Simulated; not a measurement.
Geometry relaxation, with input and output: Be$_{2}$ZnO$_{3}$ (part 1 of 3)

Be$_{2}$ZnO$_{3}$ (P6/mmm, 6 atoms in the cell), computed with DFT PBE, scalar-relativistic, plane waves, PAW, no spin polarisation.

The structure was made by a generator, so it may or may not be a known phase.

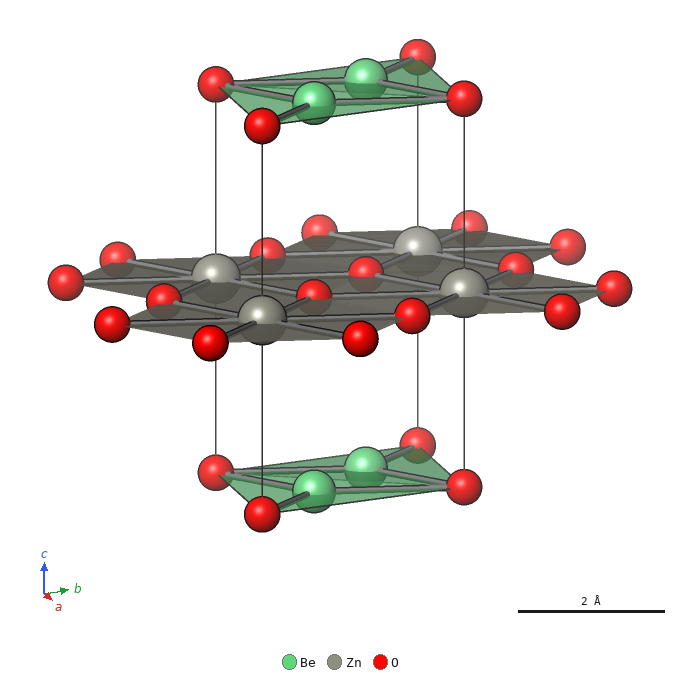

Fig. 1: The starting structure (polyhedral view of the cell of the calculation, seen slightly off an axis; polyhedra are completed across the faces of the cell).

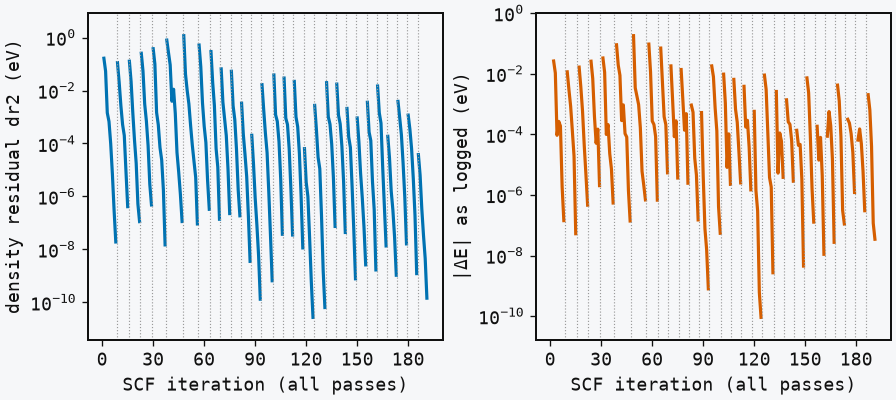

Fig. 2: Convergence of the self-consistent field: density residual dr2 and size of the energy change against the SCF iteration. The dotted lines part the SCF passes of the relaxation: geometry steps, rejected trials and re-solves on a re-selected basis. The 29 passes take 6 to 10 iterations each, 191 in all.

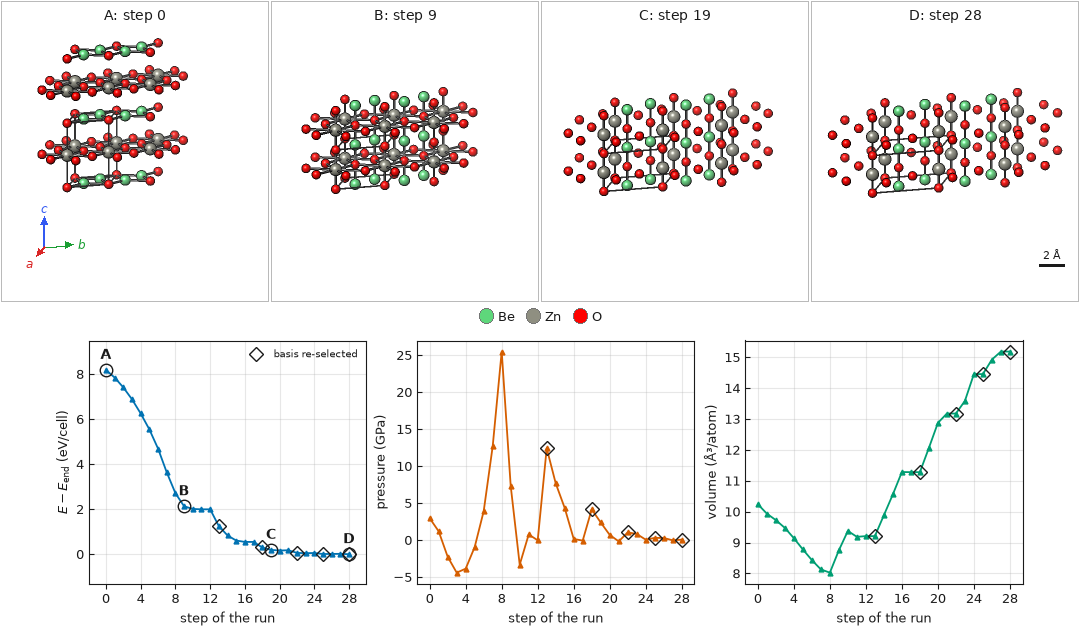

Fig. 3: Frames of the relaxation (ball-and-stick view of the cell of the calculation, repeated 1 × 2 × 2, with bonded neighbours outside it, seen slightly off an axis) above the curves, on which the letters mark them (the first geometry is step 0 here and step 1 in the log).

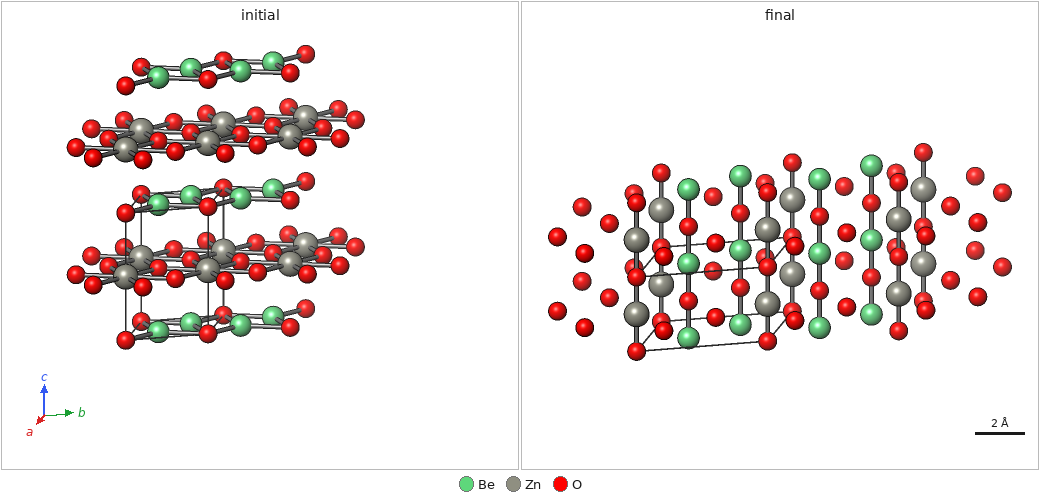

Fig. 4: Before (left) and after (right) the relaxation, at one scale (ball-and-stick view of the cell of the calculation, repeated 1 × 2 × 2, with bonded neighbours outside it, seen slightly off an axis). The energy falls by 8.165 eV per cell of the calculation in 23 geometry steps. All forces vanish by symmetry, so only the cell relaxes. Pressure: 2.96 GPa at the start and 0.07 GPa at the end. 4 further SCFs at an unchanged geometry re-selected the plane-wave basis for the new cell. No atom moves by more than 0.005 Å relative to the cell. The volume changes by +48.3 %, with a = b 3.624 → 5.774 Å (+59.3 %), c 5.403 → 3.156 Å (−41.6 %). Among the contacts that change: Zn3–O4 2.092 → 3.334 Å, Be1–O6 2.092 → 3.334 Å, Zn3–O6 2.702 → 1.578 Å, Be1–O4 2.702 → 1.578 Å. New bonds form: Be1–O4 (2.70 → 1.58 Å), Be2–O5 (2.70 → 1.58 Å), Zn3–O6 (2.70 → 1.58 Å). Bonds break: Zn3–O4 (2.09 → 3.33 Å), Zn3–O5 (2.09 → 3.33 Å). The space group stays P6/mmm (No. 191). The energy change given includes the shifts at the re-selections in mid-walk, which come without any move. A last SCF at the same geometry on a re-selected plane-wave basis shifts the energy by −18.4 meV per cell of the calculation. (Atoms are counted from 1 in the order of the input.)

The input and output of the run follow.

**Input file**
```yaml
crystal:
  lattice:
    - [3.62371845, 0.0, 0.0]
    - [-1.81185923, 3.13823224, 0.0]
    - [0.0, 0.0, 5.40317187]
  atoms:
    - { symbol: Be, position: [0.33333333, 0.66666667, 0.0] }
    - { symbol: Be, position: [0.66666667, 0.33333333, 0.0] }
    - { symbol: Zn, position: [0.0, 0.0, 0.5] }
    - { symbol: O, position: [0.33333333, 0.66666667, 0.5] }
    - { symbol: O, position: [0.66666667, 0.33333333, 0.5] }
    - { symbol: O, position: [0.0, 0.0, 0.0] }
basis:
  ecutwfc: 420
kpoints:
  mp_grid: { grid: [6, 6, 4] }
hamiltonian:
  xc: pbe
scf:
  occupations: { method: gaussian, width: 0.1 }
  lower_state_search: "off"
output:
  forces: true
  stress: true
  eigenvalues: true
relax:
  adjacent_minimum: "off"
  f_tol: 0.04
  max_steps: 70
  cell: { stress_tol: 0.4 }
```

Command:
```bash
dft run input.yaml --threads 1 --pin off --max-ram 2560MiB --backend cpu --events-out ev --progress --plain --runs-dir out
```

**Log**
```
Engine: dft, x86_64-unknown-linux-gnu
Pseudopotentials: kind: paw
Pseudopotential: Be, paw, valence charge 2, recommended cutoff 420 eV (normal), Be.paw
Pseudopotential: Zn, paw, valence charge 12, recommended cutoff 420 eV (normal), Zn.paw
Pseudopotential: O, paw, valence charge 6, recommended cutoff 420 eV (normal), O.paw
Functional definition: PBE
  parameter kappa = 0.804
  parameter beta = 0.06672455060314922
  exchange = pbe_x(kappa = kappa, mu = beta*pi^2/3)
  correlation = pbe_c(beta = beta)
Crystal: 6 atoms, lattice volume = 61.445 Å³
Basis set: ecut = 420 eV, 1183 PW (Γ), exchange–correlation on 50×50×80 points (8 copies of the dense FFT grid, shifted against one another)
Bands: 23, of which v1, the nominal top of the filled ones, is band 17 counted from 1 (16 counted from 0)
Symmetry: 24 space group operations
Space group: P6/mmm (ITA 191), of the structure as read, at distance tolerance 3.9e-5 Å
k-points: 21 of 144
Non-local potential: Be, projectors of the file, l = 0: 2, l = 1: 2, l = 2: 1
Non-local potential: Zn, projectors of the file, l = 0: 2, l = 1: 2, l = 2: 3, l = 3: 1
Non-local potential: O, projectors of the file, l = 0: 2, l = 1: 2, l = 2: 1
PAW form: soft (Blöchl's): semilocal exchange-correlation on the pseudo side does not see the compensation charge
PAW one-centre angular grid: Be, 110 points (default); XC on 64 Gauss nodes
PAW one-centre angular grid: Zn, 590 points (default); XC on 64 Gauss nodes
PAW one-centre angular grid: O, 110 points (default); XC on 64 Gauss nodes
Initial density: superposition of atomic densities (neutral atoms: chi_scale 0, normalization atom), corrected by the library's trained network
Initial wavefunctions: pseudopotential atomic-orbital guess
Functional: x = pbe(κ = 0.804, μ = 0.2195149727645171), c = pbe(β = 0.06672455060314922)
SCF iter   1: F=—  HF=-5198.786254 eV  |F-HF|=—  |Δ(HF+E_count)|=         —  Δρ=1.59e-2  dr2=1.66e-1  ethr=1.77e-3  ⟨swp⟩=5.5  Hψ=2357  notcnv=0
preconditioner: auto → Kerker (q_TF=auto, 2.472 Å⁻¹)  [metal: Δε(μ)=0.058 eV  Ē_g=10.485 eV  σ=0.100 eV  W_gap=0.30  n_scr=22 (ndim 8)  ℏωp=27.6 eV  f_vac=0.000  D(μ)=3.47/eV (n_scr^D=34)]
SCF iter   2: F=—  HF=-5198.759824 eV  |F-HF|=—  |Δ(HF+E_count)|=   2.64e-2  Δρ=8.29e-3  dr2=5.40e-2  ethr=4.89e-4  ⟨swp⟩=2.0  Hψ=690  notcnv=0
SCF iter   3: F=—  HF=-5198.749226 eV  |F-HF|=—  |Δ(HF+E_count)|=   1.06e-2  Δρ=1.74e-3  dr2=1.43e-3  ethr=1.59e-4  ⟨swp⟩=2.0  Hψ=738  notcnv=0
SCF iter   4: F=—  HF=-5198.749133 eV  |F-HF|=—  |Δ(HF+E_count)|=   9.29e-5  Δρ=1.19e-3  dr2=6.76e-4  ethr=4.20e-6  ⟨swp⟩=2.0  Hψ=780  notcnv=0  defer=3
SCF iter   5: F=—  HF=-5198.748865 eV  |F-HF|=—  |Δ(HF+E_count)|=   2.68e-4  Δρ=3.87e-4  dr2=9.98e-5  ethr=1.99e-6  ⟨swp⟩=2.0  Hψ=705  notcnv=0  defer=4
SCF iter   6: F=—  HF=-5198.748676 eV  |F-HF|=—  |Δ(HF+E_count)|=   1.89e-4  Δρ=1.22e-4  dr2=7.02e-6  ethr=2.94e-7  ⟨swp⟩=2.3  Hψ=761  notcnv=0  defer=8
SCF iter   7: F=—  HF=-5198.748678 eV  |F-HF|=—  |Δ(HF+E_count)|=   1.87e-6  Δρ=2.30e-5  dr2=3.03e-7  ethr=2.06e-8  ⟨swp⟩=2.2  Hψ=752  notcnv=0  defer=8
SCF iter   8: F=-5198.748678 eV  HF=-5198.748678 eV  |F-HF|=6.53e-10  |Δ(HF+E_count)|=   1.42e-7  Δρ=5.73e-6  dr2=1.91e-8  ethr=2.94e-10  ⟨swp⟩=7.7  Hψ=1920  notcnv=0
SCF 1 converged in 8 iterations: F = -5198.748678 eV  dr2 = 1.91e-8
  greatest PAW one-centre occupation: 0.988 electrons in one spin orbital (limit 2), on the Zn atom at site 2 (counted from 0), in its partial waves of l = 2
relax step   1: F+E_penalty+E_count = -5198.74867812 eV  Δ(F+E_penalty+E_count) = +0.000e0 eV  max|allowed force component| = 1.850e-16 eV/Å  Δτ_max = 0.0000 Å  P = +2.963 GPa  Ω = 61.445 Å³  (8 SCF iters, dr2 threshold 1.00e-7 eV, accepted)
Crystal: 6 atoms, lattice volume = 59.617 Å³
Basis set: ecut = 420 eV, 1157 PW (Γ), exchange–correlation on 50×50×80 points (8 copies of the dense FFT grid, shifted against one another)
Initial density: handed on by an earlier stage of this run
Initial wavefunctions: those handed on with the density
iter 1 solved again at ethr=3.33e-4 eV; its pass at ethr=3.10e-3 eV (dr2=1.13e-1 eV) is discarded
SCF iter   1: F=—  HF=-5199.100789 eV  |F-HF|=—  |Δ(HF+E_count)|=         —  Δρ=1.24e-2  dr2=1.13e-1  ethr=3.33e-4  ⟨swp⟩=1.4  Hψ=2940  notcnv=0
preconditioner: auto → Kerker (q_TF=auto, 2.485 Å⁻¹)  [metal: Δε(μ)=0.076 eV  Ē_g=10.703 eV  σ=0.100 eV  W_gap=0.38  n_scr=22 (ndim 8)  ℏωp=28.0 eV  f_vac=0.000  D(μ)=2.53/eV (n_scr^D=22)]
SCF iter   2: F=—  HF=-5199.089193 eV  |F-HF|=—  |Δ(HF+E_count)|=   1.16e-2  Δρ=4.48e-3  dr2=2.00e-2  ethr=3.31e-4  ⟨swp⟩=1.2  Hψ=487  notcnv=0
SCF iter   3: F=—  HF=-5199.086213 eV  |F-HF|=—  |Δ(HF+E_count)|=   2.98e-3  Δρ=2.02e-3  dr2=2.66e-3  ethr=5.88e-5  ⟨swp⟩=2.1  Hψ=720  notcnv=0
SCF iter   4: F=—  HF=-5199.085362 eV  |F-HF|=—  |Δ(HF+E_count)|=   8.51e-4  Δρ=1.09e-3  dr2=5.19e-4  ethr=7.82e-6  ⟨swp⟩=2.0  Hψ=745  notcnv=0
SCF iter   5: F=—  HF=-5199.085230 eV  |F-HF|=—  |Δ(HF+E_count)|=   1.33e-4  Δρ=3.70e-4  dr2=2.00e-4  ethr=1.53e-6  ⟨swp⟩=2.2  Hψ=923  notcnv=0  defer=1
SCF iter   6: F=—  HF=-5199.085210 eV  |F-HF|=—  |Δ(HF+E_count)|=   1.93e-5  Δρ=1.08e-4  dr2=8.63e-6  ethr=5.88e-7  ⟨swp⟩=1.0  Hψ=463  notcnv=0  defer=1
SCF iter   7: F=-5199.085210 eV  HF=-5199.085210 eV  |F-HF|=2.94e-7  |Δ(HF+E_count)|=   5.25e-8  Δρ=2.30e-5  dr2=4.12e-7  ethr=1.76e-9  ⟨swp⟩=7.0  Hψ=2662  notcnv=0
SCF 2 converged in 7 iterations: F = -5199.085210 eV  dr2 = 4.12e-7
  greatest PAW one-centre occupation: 0.987 electrons in one spin orbital (limit 2), on the Zn atom at site 2 (counted from 0), in its partial waves of l = 2
relax step   2: F+E_penalty+E_count = -5199.08521007 eV  Δ(F+E_penalty+E_count) = -3.365e-1 eV  max|allowed force component| = 5.528e-16 eV/Å  Δτ_max = 0.0000 Å  P = +1.193 GPa  Ω = 59.617 Å³  energy of the carried Pulay correction = +8.679e-3 eV  (7 SCF iters, dr2 threshold 6.00e-7 eV, accepted)
[... from here on the SCF iterations and repeated set-up lines of each step are left out, up to the last step ...]
SCF 3 converged in 7 iterations: F = -5199.523222 eV  dr2 = 1.12e-7
relax step   3: F+E_penalty+E_count = -5199.52322188 eV  Δ(F+E_penalty+E_count) = -4.380e-1 eV  max|allowed force component| = 3.207e-16 eV/Å  Δτ_max = 0.0000 Å  P = -2.248 GPa  Ω = 58.360 Å³  energy of the carried Pulay correction = +1.525e-2 eV  (7 SCF iters, dr2 threshold 6.00e-7 eV, accepted)
SCF 4 converged in 7 iterations: F = -5200.050977 eV  dr2 = 4.78e-7
relax step   4: F+E_penalty+E_count = -5200.05097704 eV  Δ(F+E_penalty+E_count) = -5.278e-1 eV  max|allowed force component| = 3.762e-16 eV/Å  Δτ_max = 0.0000 Å  P = -4.393 GPa  Ω = 56.847 Å³  energy of the carried Pulay correction = +2.298e-2 eV  (7 SCF iters, dr2 threshold 6.00e-7 eV, accepted)
SCF 5 converged in 8 iterations: F = -5200.681355 eV  dr2 = 1.48e-8
relax step   5: F+E_penalty+E_count = -5200.68135506 eV  Δ(F+E_penalty+E_count) = -6.304e-1 eV  max|allowed force component| = 2.151e-16 eV/Å  Δτ_max = 0.0000 Å  P = -3.853 GPa  Ω = 54.852 Å³  energy of the carried Pulay correction = +3.291e-2 eV  (8 SCF iters, dr2 threshold 6.00e-7 eV, accepted)
SCF 6 converged in 10 iterations: F = -5201.388303 eV  dr2 = 1.13e-7
relax step   6: F+E_penalty+E_count = -5201.38830288 eV  Δ(F+E_penalty+E_count) = -7.069e-1 eV  max|allowed force component| = 5.790e-16 eV/Å  Δτ_max = 0.0000 Å  P = -0.928 GPa  Ω = 52.662 Å³  energy of the carried Pulay correction = +4.397e-2 eV  (10 SCF iters, dr2 threshold 6.00e-7 eV, accepted)
SCF 7 converged in 9 iterations: F = -5202.242569 eV  dr2 = 9.15e-8
relax step   7: F+E_penalty+E_count = -5202.24256880 eV  Δ(F+E_penalty+E_count) = -8.543e-1 eV  max|allowed force component| = 3.261e-16 eV/Å  Δτ_max = 0.0000 Å  P = +3.914 GPa  Ω = 50.590 Å³  energy of the carried Pulay correction = +5.487e-2 eV  (9 SCF iters, dr2 threshold 6.00e-7 eV, accepted)
SCF 8 converged in 7 iterations: F = -5203.295285 eV  dr2 = 3.27e-7
relax step   8: F+E_penalty+E_count = -5203.29528525 eV  Δ(F+E_penalty+E_count) = -1.053e0 eV  max|allowed force component| = 1.856e-16 eV/Å  Δτ_max = 0.0000 Å  P = +12.690 GPa  Ω = 48.784 Å³  energy of the carried Pulay correction = +6.487e-2 eV  (7 SCF iters, dr2 threshold 6.00e-7 eV, accepted)
SCF 9 converged in 6 iterations: F = -5204.221452 eV  dr2 = 1.38e-7
relax step   9: F+E_penalty+E_count = -5204.22145244 eV  Δ(F+E_penalty+E_count) = -9.262e-1 eV  max|allowed force component| = 7.344e-17 eV/Å  Δτ_max = 0.0000 Å  P = +25.490 GPa  Ω = 48.150 Å³  energy of the carried Pulay correction = +6.959e-2 eV  (6 SCF iters, dr2 threshold 6.00e-7 eV, accepted)
SCF 10 converged in 6 iterations: F = -5204.803450 eV  dr2 = 2.26e-7
relax step  10: F+E_penalty+E_count = -5204.80344991 eV  Δ(F+E_penalty+E_count) = -5.820e-1 eV  max|allowed force component| = 4.626e-17 eV/Å  Δτ_max = 0.0000 Å  P = +7.326 GPa  Ω = 52.497 Å³  energy of the carried Pulay correction = +4.983e-2 eV  (6 SCF iters, dr2 threshold 6.00e-7 eV, accepted)
SCF 11 converged in 6 iterations: F = -5204.919787 eV  dr2 = 1.86e-7
```

The PBE cell relaxation behind this (6 atoms in its input) took 22 s on one thread of AMD EPYC 9R45 (Zen 5), with a peak memory of 0.45 GiB. The host was shared, so the time is rough. The program was a development build.
